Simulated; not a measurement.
Single-point calculation, with input and output: TaN

- system: TaN (4 atoms in the cell)
- method: DFT PBE, scalar-relativistic, plane waves, PAW, spin-polarised

The structure was built on a prototype by a generator; it need not be a known phase. Figures and captions count atoms from 1; the log counts them from 0 in places.

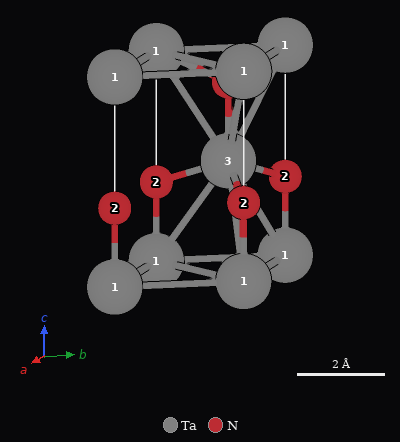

Fig. 1: The input geometry (ball-and-stick view of the cell of the calculation, seen slightly off an axis; atoms are numbered from 1 in the order of the input).

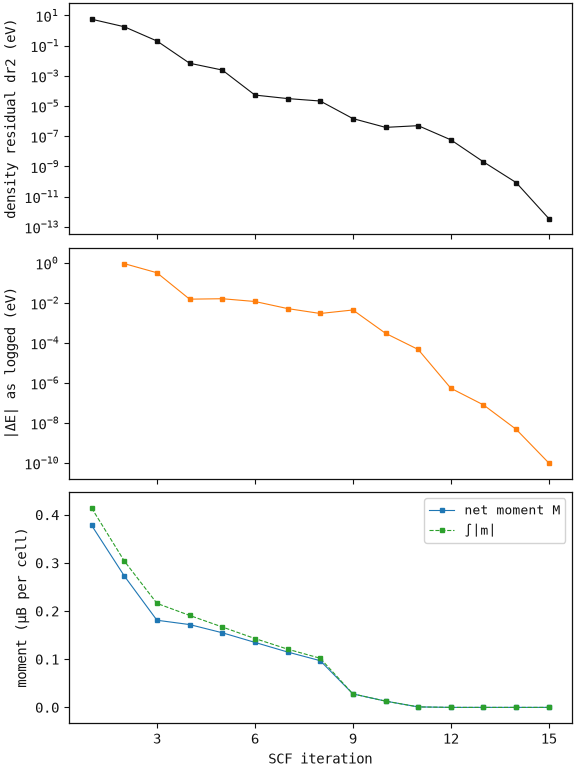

Fig. 2: Convergence of the self-consistent field: density residual dr2, size of the energy change and magnetic moment against the SCF iteration. The residual falls almost steadily, with no more than small rises. The net moment goes from 0.4 to 0.0 μB per cell, and ∫|m| falls to zero.

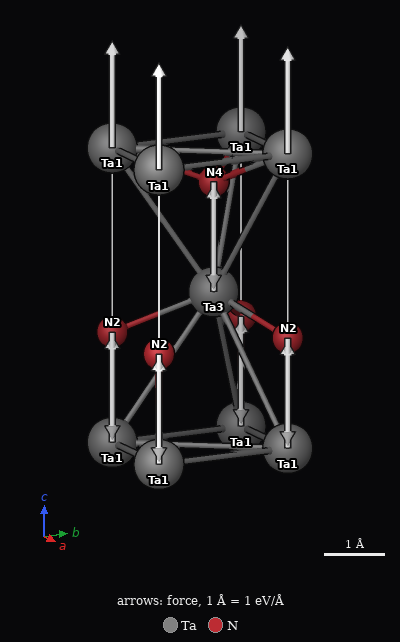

Fig. 3: Forces on the atoms as white arrows (ball-and-stick view of the cell of the calculation, seen slightly off an axis; atoms are numbered from 1 in the order of the input). The largest act on N2, N4 (1.83 eV/Å); Ta1, Ta3 (1.83 eV/Å). The geometry is not a stationary point of this energy.

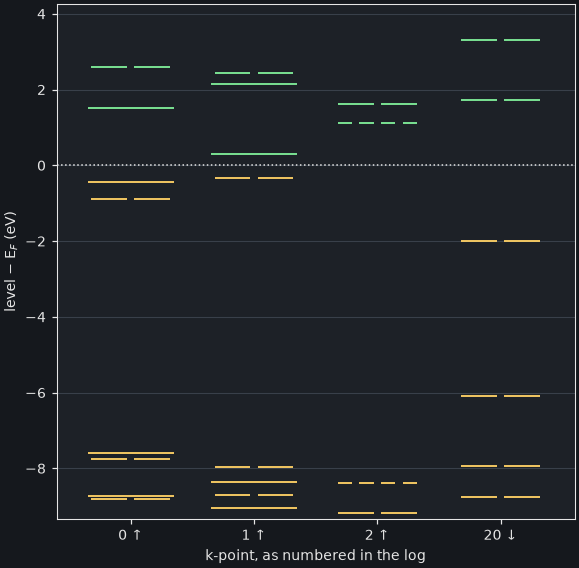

Fig. 4: Kohn–Sham levels near the Fermi level (dotted) at the few k-points that the log prints; levels within 0.02 eV of each other stand side by side. The system is metallic on the full mesh.

The input and output of the run follow.

The input:
```yaml
crystal:
  lattice:
    - [3.041684, 0.0, 0.0]
    - [-1.520842, 2.634176, 0.0]
    - [0.0, 0.0, 4.967049]
  atoms:
    - { symbol: Ta, position: [0.0, 0.0, 0.0], spin: 1.0 }
    - { symbol: "N", position: [0.0, 0.0, 0.375] }
    - { symbol: Ta, position: [0.33333333, 0.66666667, 0.5], spin: 1.0 }
    - { symbol: "N", position: [0.33333333, 0.66666667, 0.875] }
basis:
  ecutwfc: 420
kpoints:
  mp_grid: { grid: [6, 6, 4] }
hamiltonian:
  xc: pbe
scf:
  occupations: { method: gaussian, width: 0.1 }
  lower_state_search: "off"
output:
  forces: true
  stress: true
  eigenvalues: true
  populations: true
magnetization:
  spin_polarized: true
```

Launched with:
```bash
dft run input.yaml --threads 1 --pin off --max-ram 2560MiB --backend cpu --events-out ev --progress --plain --runs-dir out
```

The program's output:
```
Engine: dft, x86_64-unknown-linux-gnu
Pseudopotentials: kind: paw
Pseudopotential: Ta, paw, valence charge 13, recommended cutoff 420 eV (normal), Ta.paw
Pseudopotential: N, paw, valence charge 5, recommended cutoff 420 eV (normal), N.paw
Functional definition: PBE
  parameter kappa = 0.804
  parameter beta = 0.06672455060314922
  exchange = pbe_x(kappa = kappa, mu = beta*pi^2/3)
  correlation = pbe_c(beta = beta)
Crystal: 4 atoms, lattice volume = 39.798 Å³
Basis set: ecut = 420 eV, 785 PW (Γ), exchange–correlation on 48×48×72 points (8 copies of the dense FFT grid, shifted against one another)
Bands: 23, of which v1, the nominal top of the filled ones, is band 18 counted from 1 (17 counted from 0)
Symmetry: 12 space group operations
Space group: P63mc (ITA 186), of the structure as read, at distance tolerance 3.4e-5 Å
Magnetic group: BNS 186.203 (UNI 1433), of the structure as read, at distance tolerance 3.4e-5 Å
k-points: 21 of 144 (time reversal used)
Non-local potential: Ta, projectors of the file, l = 0: 3, l = 1: 2, l = 2: 2, l = 3: 1
Non-local potential: N, projectors of the file, l = 0: 2, l = 1: 2, l = 2: 1
PAW form: soft (Blöchl's): semilocal exchange-correlation on the pseudo side does not see the compensation charge
PAW one-centre angular grid: Ta, 590 points (default); XC on 64 Gauss nodes
PAW one-centre angular grid: N, 110 points (default); XC on 64 Gauss nodes
Initial density: superposition of atomic densities (chi_scale 0.1, normalization cell, long waves kept (reshape's long-wave potential 0.00 eV rms))
Starting moments: Σ|m| = 2 μB on 2 of 4 sites
Initial wavefunctions: pseudopotential atomic-orbital guess
Functional: x = pbe(κ = 0.804, μ = 0.2195149727645171), c = pbe(β = 0.06672455060314922)
SCF iter   1: F=—  HF=-20631.325917 eV  |F-HF|=—  |Δ(HF+E_count)|=         —  Δρ=7.30e-2 (↑6.92e-2 ↓7.30e-2)  dr2=5.59e0  dr2_m=5.81e-1  M=0.378 μB ∫|m|=0.414 μB  β_m=0.30  ethr=3.10e-3  ⟨swp⟩=5.3  Hψ=4395  notcnv=0
preconditioner: auto → Kerker (q_TF=auto, 2.683 Å⁻¹)  [metal: Δε(μ)=0.072 eV  Ē_g=11.729 eV  σ=0.100 eV  W_gap=0.39  n_scr=10 (ndim 8)  ℏωp=26.3 eV  f_vac=0.000  D(μ)=1.60/eV (n_scr^D=10)]
spin=Collinear: Kerker preconditioning applied to the charge; magnetization (m = ρ↑ − ρ↓) channel mixes plain (no charge-response kernel on spin).
SCF iter   2: F=—  HF=-20630.409905 eV  |F-HF|=—  |Δ(HF+E_count)|=   9.16e-1  Δρ=4.70e-2 (↑4.09e-2 ↓4.70e-2)  dr2=1.77e0  dr2_m=3.15e-1  M=0.273 μB ∫|m|=0.304 μB  β_m=0.30  ethr=3.10e-3  ⟨swp⟩=2.0  Hψ=1826  notcnv=0  defer=23
SCF iter   3: F=—  HF=-20630.090286 eV  |F-HF|=—  |Δ(HF+E_count)|=   3.20e-1  Δρ=3.00e-2 (↑2.08e-2 ↓3.00e-2)  dr2=2.02e-1  dr2_m=1.72e-1  M=0.181 μB ∫|m|=0.216 μB  β_m=0.30  ethr=3.10e-3  ⟨swp⟩=2.1  Hψ=1548  notcnv=0  defer=23
SCF iter   4: F=—  HF=-20630.074976 eV  |F-HF|=—  |Δ(HF+E_count)|=   1.53e-2  Δρ=1.57e-2 (↑1.57e-2 ↓1.57e-2)  dr2=6.80e-3  dr2_m=8.80e-2  M=0.172 μB ∫|m|=0.191 μB  β_m=0.30  ethr=5.60e-4  ⟨swp⟩=3.0  Hψ=2055  notcnv=0  defer=24
SCF iter   5: F=—  HF=-20630.091027 eV  |F-HF|=—  |Δ(HF+E_count)|=   1.61e-2  Δρ=1.16e-2 (↑1.16e-2 ↓1.11e-2)  dr2=2.41e-3  dr2_m=4.58e-2  M=0.155 μB ∫|m|=0.167 μB  β_m=0.30  ethr=1.89e-5  ⟨swp⟩=2.4  Hψ=1392  notcnv=0  defer=24
SCF iter   6: F=—  HF=-20630.102759 eV  |F-HF|=—  |Δ(HF+E_count)|=   1.17e-2  Δρ=8.22e-3 (↑8.12e-3 ↓8.22e-3)  dr2=5.31e-5  dr2_m=2.43e-2  M=0.135 μB ∫|m|=0.143 μB  β_m=0.30  ethr=6.69e-6  ⟨swp⟩=2.0  Hψ=1335  notcnv=0  defer=24
SCF iter   7: F=—  HF=-20630.107939 eV  |F-HF|=—  |Δ(HF+E_count)|=   5.18e-3  Δρ=6.05e-3 (↑5.99e-3 ↓6.05e-3)  dr2=3.11e-5  dr2_m=1.32e-2  M=0.115 μB ∫|m|=0.121 μB  β_m=0.30  ethr=1.47e-7  ⟨swp⟩=2.6  Hψ=1895  notcnv=0  defer=24
Mixer restart at iter 7: flushing history
spin-set hold released at iteration 7 (site moments contracting): the magnetisation degrees of freedom join the quasi-Newton model from the next iteration; the mixer history was flushed
SCF iter   8: F=—  HF=-20630.110879 eV  |F-HF|=—  |Δ(HF+E_count)|=   2.94e-3  Δρ=4.50e-3 (↑4.45e-3 ↓4.50e-3)  dr2=2.14e-5  dr2_m=7.31e-3  M=0.097 μB ∫|m|=0.102 μB  β_m=0.65  ethr=8.64e-8  ⟨swp⟩=3.0  Hψ=2041  notcnv=0  defer=24
SCF iter   9: F=—  HF=-20630.115282 eV  |F-HF|=—  |Δ(HF+E_count)|=   4.40e-3  Δρ=4.58e-4 (↑4.57e-4 ↓4.58e-4)  dr2=1.47e-6  dr2_m=7.58e-5  M=0.028 μB ∫|m|=0.028 μB  β_m=0.82  ethr=5.94e-8  ⟨swp⟩=3.1  Hψ=2105  notcnv=0  defer=24
SCF iter  10: F=—  HF=-20630.115582 eV  |F-HF|=—  |Δ(HF+E_count)|=   3.00e-4  Δρ=2.01e-4 (↑1.95e-4 ↓2.01e-4)  dr2=3.85e-7  dr2_m=1.42e-5  M=0.013 μB ∫|m|=0.013 μB  β_m=0.91  ethr=4.07e-9  ⟨swp⟩=3.0  Hψ=2073  notcnv=0  defer=24
SCF iter  11: F=—  HF=-20630.115628 eV  |F-HF|=—  |Δ(HF+E_count)|=   4.66e-5  Δρ=4.20e-5 (↑2.27e-5 ↓4.20e-5)  dr2=4.99e-7  dr2_m=2.84e-7  M=0.001 μB ∫|m|=0.001 μB  β_m=0.93  ethr=1.07e-9  ⟨swp⟩=3.3  Hψ=2256  notcnv=0  defer=24
iter 12 did not close the SCF: its close was put off for a magnetic moment that had not settled (scf_convergence_deferred on its scf_iter line)
SCF iter  12: F=-20630.115629 eV  HF=-20630.115629 eV  |F-HF|=1.04e-8  |Δ(HF+E_count)|=   5.36e-7  Δρ=1.76e-5 (↑1.76e-5 ↓7.91e-6)  dr2=5.75e-8  dr2_m=5.10e-8  M=0.000 μB ∫|m|=0.000 μB  β_m=0.96  ethr=2.78e-10  ⟨swp⟩=6.4  Hψ=4322  notcnv=0
iter 13 did not close the SCF: its close was put off for a magnetic moment that had not settled (scf_convergence_deferred on its scf_iter line)
SCF iter  13: F=-20630.115629 eV  HF=-20630.115629 eV  |F-HF|=1.91e-9  |Δ(HF+E_count)|=   7.85e-8  Δρ=3.92e-6 (↑3.92e-6 ↓2.22e-6)  dr2=1.99e-9  dr2_m=2.96e-9  M=0.000 μB ∫|m|=0.000 μB  β_m=0.98  ethr=1.60e-10  ⟨swp⟩=2.4  Hψ=3261  notcnv=0
iter 14 did not close the SCF: its close was put off for a magnetic moment that had not settled (scf_convergence_deferred on its scf_iter line)
SCF iter  14: F=-20630.115629 eV  HF=-20630.115629 eV  |F-HF|=4.00e-11  |Δ(HF+E_count)|=   4.74e-9  Δρ=6.41e-7 (↑6.41e-7 ↓3.37e-7)  dr2=8.50e-11  dr2_m=5.76e-11  M=0.000 μB ∫|m|=0.000 μB  β_m=0.99  ethr=5.52e-12  ⟨swp⟩=1.0  Hψ=2895  notcnv=0
SCF iter  15: F=-20630.115629 eV  HF=-20630.115629 eV  |F-HF|=7.28e-12  |Δ(HF+E_count)|=  9.82e-11  Δρ=4.46e-8 (↑4.46e-8 ↓4.22e-8)  dr2=3.53e-13  dr2_m=5.80e-13  M=0.000 μB ∫|m|=0.000 μB  ethr=1.00e-12  ⟨swp⟩=1.0  Hψ=2414  notcnv=0
WARN: the starting moments were not kept: the SCF closed with an absolute magnetisation of 1.4e-6 μB, where they sum to 2 μB in size (2 sites). That is at most 0.1 of that sum. Measured as dr2_m measures the in/out step, that magnetisation stands 2.7e-13 eV from none, at or under the dr2_threshold of 1.0e-7 eV: it is no larger than a step whose dr2_m would equal this threshold. The system may hold no moment; this SCF shows only that its start led to no more than that. To try another start: raise the starting moments (crystal.atoms[].spin, magnetization.per_species, magnetization.initial_magnetization, or on a non-collinear deck that types none of these the spinor_matrix: blocks that start its atoms; where the total moment is fixed, keep their sum and leave initial_magnetization as it is; typed ones take the place of any that the run laid by itself, positive ones on a crystal's lanthanoids without a Hubbard term where scf.initial_density.shell_occupations: [] is typed) or, if the notice of its spin-set hold's release reads "site moments contracting" or "site moments show no strong build", lengthen the hold (scf.mixing.spin_hold: { on: { confirm: 4 } }). Each may lead to a state that holds a moment. A second SCF, from the converged charge density, with the starting moments and any scf.initial_density.shell_occupations laid on it anew, would have followed, and was not run: the deck does not ask for one (magnetization.retry_lost_moments is false, the default). To let it run, set magnetization.retry_lost_moments: true and run the deck again, where that key's refused combinations let it; where memory then withholds it, that run's warning says so.
SCF 1 converged in 15 iterations: F = -20630.115629 eV  dr2 = 3.53e-13
  greatest PAW one-centre occupation: 1.000 electrons in one spin orbital (limit 2), on the Ta atom at site 2 (counted from 0), in its partial waves of l = 0
SCF converged after 15 iterations
Magnetization: 0.0000 μB (18.0000 up, 18.0000 down)
Absolute magnetization: 0.0000 μB (∫|ρ↑−ρ↓|, with the PAW one-centre terms)
Spin contamination: 0.0000 ħ² per cell (⟨S²⟩ above its minimum at these occupations)
Per-site moments (μB) at R_I (Å): [(5.4167122740027246e-8, 0.7683403921875002), (2.0281015413244313e-7, 0.7683403921875002), (5.416712261754264e-8, 0.7683403921874999), (2.0281015417511422e-7, 0.7683403921874999)]
Free energy (F): -20630.115629 eV
Harris-Foulkes:  -20630.115629 eV  (|F-HF|=7.28e-12)
Internal energy: -20630.102606 eV  (E = F + TS)
E sigma→0 (E₀):  -20630.109118 eV
Entropy (-TS):   -0.013023 eV (-3.256 meV/atom)
Fermi energy:    22.769168 eV
--- Per-component energies (eV) ---
  E_band       = -46.968261
  E_kinetic    = 1043.816406
  E_local      = -1344.496542  (includes V_loc(G=0)·N_el)
  E_nonlocal   = 134.061377
  E_hartree    = 486.442043
  E_xc         = -569.386760
  E_vxc        = -577.109149  (∫ρ·V_xc dr)
  E_paw        = -17057.542829  (= ΣΔE_a)
  E_vpaw       = -276.125033  (= ΣTr[D̂ρ^β])
  E_aug_tail   = 0.000601  (compensation charges beyond the density's cutoff)
  E_ewald      = -3322.996902
  E_smearing   = -0.013023  (= −TS)
  E_closure    = 0.000000  (closes the sum)
  Σ components = -20630.115629   (vs F -20630.115629, Δ=0.00e0)
--- Forces (eV/Å), atoms counted from 1 ---
  atom   1  Ta     0.00000000    -0.00000000     1.82645795
  atom   2  N     -0.00000000    -0.00000000    -1.82645856
  atom   3  Ta    -0.00000000     0.00000000     1.82645795
  atom   4  N      0.00000000     0.00000000    -1.82645856
  max |Σ_I F_I| component: 1.23e-6 eV/Å
--- Stress (GPa, compression-positive) ---
      136.373338      -0.000000      -0.000000
        0.000000     136.373338       0.000000
       -0.000000       0.000000     139.322098
  P = ⅓ Tr σ = 137.3563 GPa (1373.563 kbar)
--- Band table (eV; the first three rows and the last of 42) ---
  k-point 0 ↑: bands = ["-45.5840", "-45.4895", "-13.4446", "-12.2372", "-12.2372", "-12.0662", "-12.0479", "-12.0479", "3.4460", "5.1969", "13.9570", "13.9570", "14.0419", "15.0222", "15.0222", "15.1752", "21.8774", "21.8774", "22.3328", "24.2715", "25.3554", "25.3554", "27.8088"]
  k-point 1 ↑: bands = ["-45.5703", "-45.5034", "-13.2621", "-12.2908", "-12.2098", "-12.2098", "-12.0760", "-12.0760", "3.8273", "5.0821", "13.7196", "14.0644", "14.0644", "14.4135", "14.8091", "14.8091", "22.4450", "22.4450", "23.0680", "24.9192", "25.1977", "25.1977", "28.5071"]
  k-point 2 ↑: bands = ["-45.5369", "-45.5369", "-12.7972", "-12.7972", "-12.1433", "-12.1433", "-12.1433", "-12.1433", "4.5928", "4.5928", "13.5808", "13.5808", "14.3856", "14.3856", "14.3856", "14.3856", "23.8888", "23.8888", "23.8888", "23.8888", "24.3965", "24.3965", "29.6288"]
  k-point 20 ↓: bands = ["-45.4662", "-45.4662", "-13.2874", "-13.2874", "-12.7510", "-12.7510", "-12.3292", "-12.3292", "6.0094", "6.0094", "14.0070", "14.0070", "14.8426", "14.8426", "16.6879", "16.6879", "20.7791", "20.7791", "24.5054", "24.5054", "26.0841", "26.0841", "27.0763"]
--- Löwdin populations: 4 sites ---
  site symbol       q [e]    m [muB]
     0     Ta     12.3807     0.0000
     1      N      5.5148     0.0000
     2     Ta     12.3807     0.0000
     3      N      5.5148     0.0000
  spilling = 0.005805 (of n_electrons = 36.000000)
```

File populations.tsv:
```
# site	symbol	l	j	q_up	q_dn
# orbitals = lowdin
# n_electrons = 36.000000
# spilling = 0.005805
0	Ta	0_5S	-	0.965654	0.965654
0	Ta	0_6S	-	0.239099	0.239099
0	Ta	1_5P	-	2.974407	2.974407
0	Ta	2_5D	-	2.011182	2.011182
1	N	0_2S	-	0.686925	0.686925
1	N	1_2P	-	2.070489	2.070489
2	Ta	0_5S	-	0.965654	0.965654
2	Ta	0_6S	-	0.239099	0.239099
2	Ta	1_5P	-	2.974407	2.974407
2	Ta	2_5D	-	2.011182	2.011182
3	N	0_2S	-	0.686925	0.686925
3	N	1_2P	-	2.070489	2.070489
```

Summary:

| quantity | value |
| --- | --- |
| outcome | converged |
| space group (tolerance 0.01 Å) | P6₃mc (186) |
| electrons treated | 36 |
| free energy | −20630.1156 eV |
| Fermi energy | 22.769 eV |
| gap on the k-point mesh | none (metallic) |
| net moment of the cell | 0.00 μB |
| integrated absolute moment | 0.00 μB |
| pressure | 137.36 GPa |
| largest force (length of the vector) | 1.826 eV/Å |
| hardware | 1 thread of Intel Xeon @ 2.50GHz (Skylake/Cascade Lake), 189 GiB of memory available, shared host |
| wall time | 20 s |
| peak memory | 0.35 GiB |

Remarks:

The program warns: some starting moments were not kept. Spin–orbit coupling is left out, which matters for Ta. The cell is under a pressure of 137 GPa at this level, so it is not at its equilibrium volume.
